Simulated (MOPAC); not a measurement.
# Si2NH7O2: geometry relaxation (part 1 of 2)

The run: geometry relaxation of Si2NH7O2, SMILES O[SiH2]N[SiH2]O. Method and program: PM7, closed shell, dispersion built in (MOPAC 23.2.5).

The atoms were displaced at random from an optimised geometry.

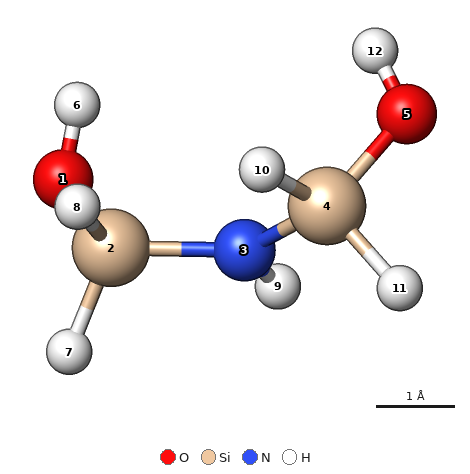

The structure as given in the input (ball-and-stick view, seen at a tilt; atoms are numbered from 1 in the order of the input).

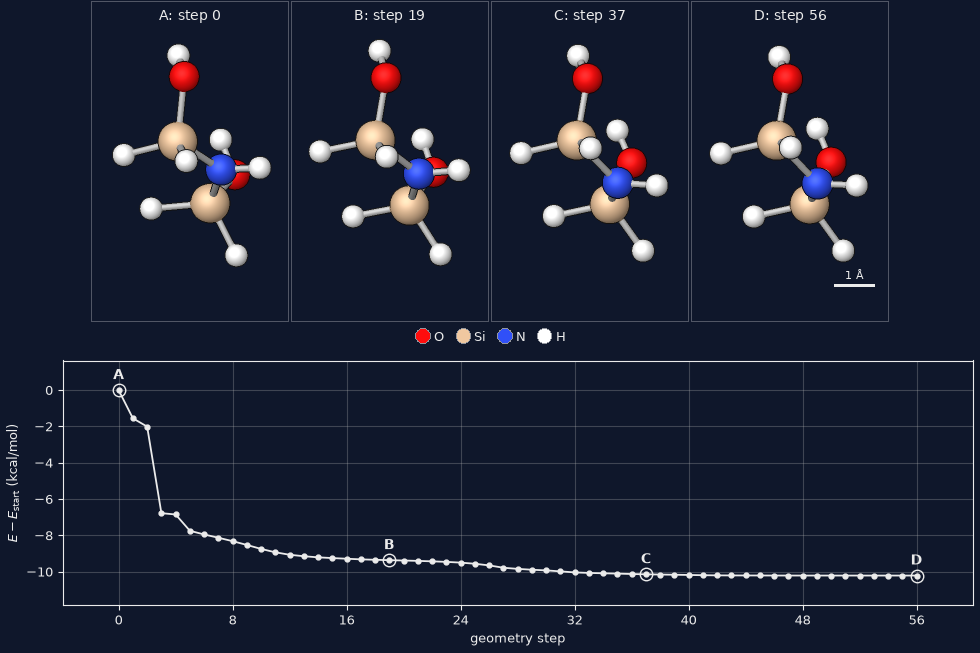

Frames of the relaxation (ball-and-stick view, seen at an oblique angle) above the curves, on which the letters mark them (steps are counted from 0).

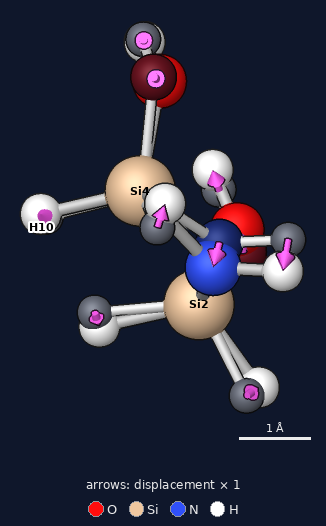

Start (faint) and end (solid) with the displacements as pink arrows, at true length (ball-and-stick view, seen at an oblique angle). The two geometries are laid on each other by the best rigid fit. The atom that moves furthest after the best rigid fit is H9 (0.51 Å). By element the largest moves are H 0.51 Å, O 0.41 Å, N 0.40 Å, Si 0.06 Å. Distances before and after: N3–Si4 1.697 → 1.777 Å, Si4–O5 1.650 → 1.593 Å, Si2–N3 1.725 → 1.777 Å, O1–Si2 1.630 → 1.593 Å. Among the angles that change: Si4–O5–H12 116.1° → 130.9°, Si2–O1–H6 117.7° → 130.9°, N3–Si2–H8 105.0° → 109.4°. Over 56 geometry steps the energy falls by 10.2 kcal/mol. Largest force component: 2.3 eV/Å at the start, 0.00087 eV/Å at the end. (Atoms are counted from 1 in the order of the input.)

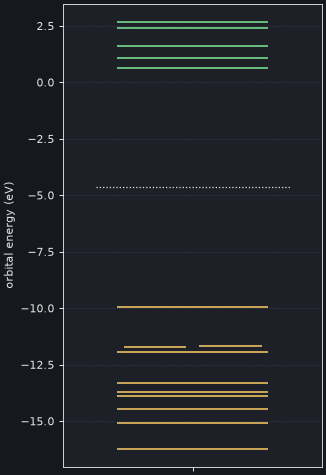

Orbital energies near the frontier; the dotted line parts filled from empty levels, and levels within 0.02 eV of each other stand side by side. Highest filled −9.95 eV, lowest empty 0.63 eV, 10.58 eV apart.

The input that produced these results follows, with the program's output.

**Input (input.mop)**
```
PM7 PRECISE EF GNORM=0.05 BONDS DISP CYCLES=300 THREADS=1 AUX(PRECISION=6)
job H7NO2Si2

O     -2.344077 +1    -1.221747 +1     0.031285 +1
Si    -0.729316 +1    -1.438715 +1     0.061888 +1
N      0.186253 +1    -0.170234 +1    -0.664558 +1
Si     1.314922 +1     0.903365 +1     0.009736 +1
O      0.897483 +1     2.497169 +1    -0.077644 +1
H     -2.710247 +1    -0.456130 +1     0.519928 +1
H     -0.542680 +1    -2.702701 +1    -0.661307 +1
H     -0.218148 +1    -1.530526 +1     1.463658 +1
H      0.044722 +1    -0.085197 +1    -1.660058 +1
H      1.506313 +1     0.484119 +1     1.416293 +1
H      2.599059 +1     0.878627 +1    -0.736059 +1
H      0.095240 +1     2.750216 +1     0.388160 +1
```

Command:
```bash
mopac input.mop
```

**Log**
```
MOPAC v23.2.5
PM7 CALCULATION RESULTS

 *  PM7        - The PM7 Hamiltonian to be used
 *  PRECISE    - TIGHTER CRITERIA TO BE USED
 *  EF         - USE EF ROUTINE FOR MINIMUM SEARCH
 *  THREADS=1  - MULTI-THREADING NOT USED
 *  CYCLES=    - DO A MAXIMUM OF 300 STEPS
 *  GNORM      - EXIT WHEN GRADIENT NORM DROPS BELOW 0.050
 *  AUX        - OUTPUT AUXILIARY INFORMATION
 *  DISP       - PRINT DISPERSION AND HYDROGEN BOND ENERGIES
 *  BONDS      - FINAL BOND-ORDER MATRIX TO BE PRINTED
PM7 PRECISE EF GNORM=0.05 BONDS DISP CYCLES=300 THREADS=1 AUX(PRECISION=6)
 job H7NO2Si2

   ATOM   CHEMICAL          X               Y               Z
  NUMBER   SYMBOL      (ANGSTROMS)     (ANGSTROMS)     (ANGSTROMS)

     1       O         -2.34407700  *  -1.22174700  *   0.03128500  *
     2      Si         -0.72931600  *  -1.43871500  *   0.06188800  *
     3       N          0.18625300  *  -0.17023400  *  -0.66455800  *
     4      Si          1.31492200  *   0.90336500  *   0.00973600  *
     5       O          0.89748300  *   2.49716900  *  -0.07764400  *
     6       H         -2.71024700  *  -0.45613000  *   0.51992800  *
     7       H         -0.54268000  *  -2.70270100  *  -0.66130700  *
     8       H         -0.21814800  *  -1.53052600  *   1.46365800  *
     9       H          0.04472200  *  -0.08519700  *  -1.66005800  *
    10       H          1.50631300  *   0.48411900  *   1.41629300  *
    11       H          2.59905900  *   0.87862700  *  -0.73605900  *
    12       H          0.09524000  *   2.75021600  *   0.38816000  *

          CARTESIAN COORDINATES

    NO.       ATOM           X           Y           Z

     1         O         -2.3441     -1.2217      0.0313
     2        Si         -0.7293     -1.4387      0.0619
     3         N          0.1863     -0.1702     -0.6646
     4        Si          1.3149      0.9034      0.0097
     5         O          0.8975      2.4972     -0.0776
     6         H         -2.7102     -0.4561      0.5199
     7         H         -0.5427     -2.7027     -0.6613
     8         H         -0.2181     -1.5305      1.4637
     9         H          0.0447     -0.0852     -1.6601
    10         H          1.5063      0.4841      1.4163
    11         H          2.5991      0.8786     -0.7361
    12         H          0.0952      2.7502      0.3882

           Empirical Formula: H7 N O2 Si2  =    12 atoms

      MOLECULAR POINT GROUP   :   Cs

      RHF CALCULATION, NO. OF DOUBLY OCCUPIED LEVELS = 16

          Geometry optimization using EF

          DIAGONAL MATRIX USED AS START HESSIAN

 CYCLE:     1 TIME:   0.008 TIME LEFT:  2.00D  GRAD.:   116.111 HEAT: -175.8085
 CYCLE:     2 TIME:   0.008 TIME LEFT:  2.00D  GRAD.:   116.816 HEAT: -177.3588
 CYCLE:     3 TIME:   0.008 TIME LEFT:  2.00D  GRAD.:   102.390 HEAT: -177.8153
 CYCLE:     4 TIME:   0.016 TIME LEFT:  2.00D  GRAD.:    43.165 HEAT: -182.5814
 CYCLE:     5 TIME:   0.008 TIME LEFT:  2.00D  GRAD.:    50.751 HEAT: -182.6551
 CYCLE:     6 TIME:   0.008 TIME LEFT:  2.00D  GRAD.:    18.923 HEAT: -183.5526
 CYCLE:     7 TIME:   0.016 TIME LEFT:  2.00D  GRAD.:    12.262 HEAT: -183.7547
 CYCLE:     8 TIME:   0.008 TIME LEFT:  2.00D  GRAD.:    12.125 HEAT: -183.9356
 CYCLE:     9 TIME:   0.008 TIME LEFT:  2.00D  GRAD.:    10.861 HEAT: -184.1241
 CYCLE:    10 TIME:   0.008 TIME LEFT:  2.00D  GRAD.:    10.188 HEAT: -184.3319
 CYCLE:    11 TIME:   0.008 TIME LEFT:  2.00D  GRAD.:    10.119 HEAT: -184.5512
 CYCLE:    12 TIME:   0.008 TIME LEFT:  2.00D  GRAD.:    10.091 HEAT: -184.7373
 CYCLE:    13 TIME:   0.008 TIME LEFT:  2.00D  GRAD.:     6.861 HEAT: -184.8724
 CYCLE:    14 TIME:   0.000 TIME LEFT:  2.00D  GRAD.:     5.699 HEAT: -184.9534
 CYCLE:    15 TIME:   0.008 TIME LEFT:  2.00D  GRAD.:     5.431 HEAT: -185.0142
 CYCLE:    16 TIME:   0.008 TIME LEFT:  2.00D  GRAD.:     4.774 HEAT: -185.0544
 CYCLE:    17 TIME:   0.008 TIME LEFT:  2.00D  GRAD.:     3.597 HEAT: -185.0913
 CYCLE:    18 TIME:   0.008 TIME LEFT:  2.00D  GRAD.:     3.181 HEAT: -185.1257
 CYCLE:    19 TIME:   0.008 TIME LEFT:  2.00D  GRAD.:     3.111 HEAT: -185.1490
 CYCLE:    20 TIME:   0.008 TIME LEFT:  2.00D  GRAD.:     2.916 HEAT: -185.1714
 CYCLE:    21 TIME:   0.008 TIME LEFT:  2.00D  GRAD.:     2.676 HEAT: -185.1890
 CYCLE:    22 TIME:   0.008 TIME LEFT:  2.00D  GRAD.:     2.885 HEAT: -185.2099
 CYCLE:    23 TIME:   0.008 TIME LEFT:  2.00D  GRAD.:     3.107 HEAT: -185.2343
 CYCLE:    24 TIME:   0.000 TIME LEFT:  2.00D  GRAD.:     3.608 HEAT: -185.2645
 CYCLE:    25 TIME:   0.008 TIME LEFT:  2.00D  GRAD.:     4.232 HEAT: -185.3048
 CYCLE:    26 TIME:   0.008 TIME LEFT:  2.00D  GRAD.:     5.357 HEAT: -185.3675
 CYCLE:    27 TIME:   0.008 TIME LEFT:  2.00D  GRAD.:     6.388 HEAT: -185.4587
 CYCLE:    28 TIME:   0.008 TIME LEFT:  2.00D  GRAD.:     6.516 HEAT: -185.5871
 CYCLE:    29 TIME:   0.008 TIME LEFT:  2.00D  GRAD.:     4.780 HEAT: -185.6494
 CYCLE:    30 TIME:   0.008 TIME LEFT:  2.00D  GRAD.:     4.542 HEAT: -185.6968
 CYCLE:    31 TIME:   0.008 TIME LEFT:  2.00D  GRAD.:     4.936 HEAT: -185.7329
 CYCLE:    32 TIME:   0.008 TIME LEFT:  2.00D  GRAD.:     4.797 HEAT: -185.7870
 CYCLE:    33 TIME:   0.008 TIME LEFT:  2.00D  GRAD.:     4.175 HEAT: -185.8438
 CYCLE:    34 TIME:   0.008 TIME LEFT:  2.00D  GRAD.:     2.989 HEAT: -185.8722
 CYCLE:    35 TIME:   0.008 TIME LEFT:  2.00D  GRAD.:     2.614 HEAT: -185.8924
 CYCLE:    36 TIME:   0.000 TIME LEFT:  2.00D  GRAD.:     2.772 HEAT: -185.9100
 CYCLE:    37 TIME:   0.008 TIME LEFT:  2.00D  GRAD.:     2.647 HEAT: -185.9321
 CYCLE:    38 TIME:   0.008 TIME LEFT:  2.00D  GRAD.:     2.528 HEAT: -185.9496
 CYCLE:    39 TIME:   0.008 TIME LEFT:  2.00D  GRAD.:     2.186 HEAT: -185.9623
 CYCLE:    40 TIME:   0.008 TIME LEFT:  2.00D  GRAD.:     2.283 HEAT: -185.9725
 CYCLE:    41 TIME:   0.008 TIME LEFT:  2.00D  GRAD.:     2.110 HEAT: -185.9851
 CYCLE:    42 TIME:   0.008 TIME LEFT:  2.00D  GRAD.:     2.309 HEAT: -185.9980
 CYCLE:    43 TIME:   0.008 TIME LEFT:  2.00D  GRAD.:     1.344 HEAT: -186.0074
 CYCLE:    44 TIME:   0.008 TIME LEFT:  2.00D  GRAD.:     1.016 HEAT: -186.0107
 CYCLE:    45 TIME:   0.008 TIME LEFT:  2.00D  GRAD.:     0.817 HEAT: -186.0123
 CYCLE:    46 TIME:   0.000 TIME LEFT:  2.00D  GRAD.:     0.741 HEAT: -186.0141
 CYCLE:    47 TIME:   0.008 TIME LEFT:  2.00D  GRAD.:     0.692 HEAT: -186.0157
 CYCLE:    48 TIME:   0.008 TIME LEFT:  2.00D  GRAD.:     0.410 HEAT: -186.0167
 CYCLE:    49 TIME:   0.008 TIME LEFT:  2.00D  GRAD.:     0.277 HEAT: -186.0170
 CYCLE:    50 TIME:   0.008 TIME LEFT:  2.00D  GRAD.:     0.227 HEAT: -186.0171
 CYCLE:    51 TIME:   0.008 TIME LEFT:  2.00D  GRAD.:     0.226 HEAT: -186.0173
 CYCLE:    52 TIME:   0.008 TIME LEFT:  2.00D  GRAD.:     0.199 HEAT: -186.0174
 CYCLE:    53 TIME:   0.008 TIME LEFT:  2.00D  GRAD.:     0.117 HEAT: -186.0174
 CYCLE:    54 TIME:   0.008 TIME LEFT:  2.00D  GRAD.:     0.080 HEAT: -186.0174
 CYCLE:    55 TIME:   0.000 TIME LEFT:  2.00D  GRAD.:     0.068 HEAT: -186.0175
 CYCLE:    56 TIME:   0.008 TIME LEFT:  2.00D  GRAD.:     0.062 HEAT: -186.0175
 CYCLE:    57 TIME:   0.008 TIME LEFT:  2.00D  GRAD.:     0.047 HEAT: -186.0175

     GRADIENT =  0.04739 IS LESS THAN CUTOFF =  0.05000

 -------------------------------------------------------------------------------
 PM7 PRECISE EF GNORM=0.05 BONDS DISP CYCLES=300 THREADS=1 AUX(PRECISION=6)
 job H7NO2Si2

     GEOMETRY OPTIMISED USING EIGENVECTOR FOLLOWING (EF).
     SCF FIELD WAS ACHIEVED

                              PM7 CALCULATION

          FINAL HEAT OF FORMATION =       -186.01748 KCAL/MOL =    -778.29712 KJ/MOL

          TOTAL ENERGY            =     -24867.34959 KCAL/MOL = ELECTRONIC ENERGY + CORE-CORE REPULSION
          ENERGY OF ATOMS         =      24681.49304 KCAL/MOL
                              SUM =       -185.85654 KCAL/MOL
          DISPERSION ENERGY       =         -0.48160 KCAL/MOL
          H-BOND ENERGY           =         -0.00099 KCAL/MOL
          MM CORR. FOR Si-O-H     =          0.32166 KCAL/MOL
                              SUM =       -186.01748 KCAL/MOL = FINAL HEAT OF FORMATION

          TOTAL ENERGY            =      -1078.35034 EV
          ELECTRONIC ENERGY       =      -3336.29971 EV
          CORE-CORE REPULSION     =       2257.94937 EV
          COSMO AREA              =        143.89 SQUARE ANGSTROMS
          COSMO VOLUME            =        139.99 CUBIC ANGSTROMS

          GRADIENT NORM           =          0.04739          =       0.01368 PER ATOM
          IONIZATION POTENTIAL    =          9.950614 EV
          HOMO LUMO ENERGIES (EV) =         -9.951  0.631
          NO. OF FILLED LEVELS    =         16
          MOLECULAR WEIGHT        =        109.2318         POINT GROUP:  Cs

          MOLECULAR DIMENSIONS (Angstroms)

            Atom       Atom       Distance
            H    12    H     7     5.45819
            H    11    H     6     5.21383
            H     8    H     9     2.99865

          SCF CALCULATIONS        =         60

          WALL-CLOCK TIME         =      0.437 SECONDS
          COMPUTATION TIME        =      0.434 SECONDS

   ATOM   CHEMICAL          X               Y               Z
  NUMBER   SYMBOL      (ANGSTROMS)     (ANGSTROMS)     (ANGSTROMS)

     1       O         -2.22240291  *  -0.84271547  *   0.05963823  *
     2      Si         -0.75663778  *  -1.46749607  *   0.06559677  *
     3       N          0.46813448  *  -0.42846916  *  -0.69447484  *
     4      Si          1.35290352  *   0.94765360  *  -0.00125449  *
     5       O          0.53027475  *   2.31226007  *  -0.01149236  *
     6       H         -2.59500383  *  -0.12257451  *   0.55719353  *
     7       H         -0.89070151  *  -2.67294010  *  -0.74566008  *
     8       H         -0.33870314  *  -1.79208389  *   1.42634955  *
     9       H          0.40391255  *  -0.40176078  *  -1.73472890  *
    10       H          1.78196479  *   0.61359563  *   1.35377953  *
    11       H          2.49740466  *   1.22595327  *  -0.86249458  *
    12       H         -0.21343682  *   2.59559460  *   0.50961208  *

                             CARTESIAN COORDINATES
```
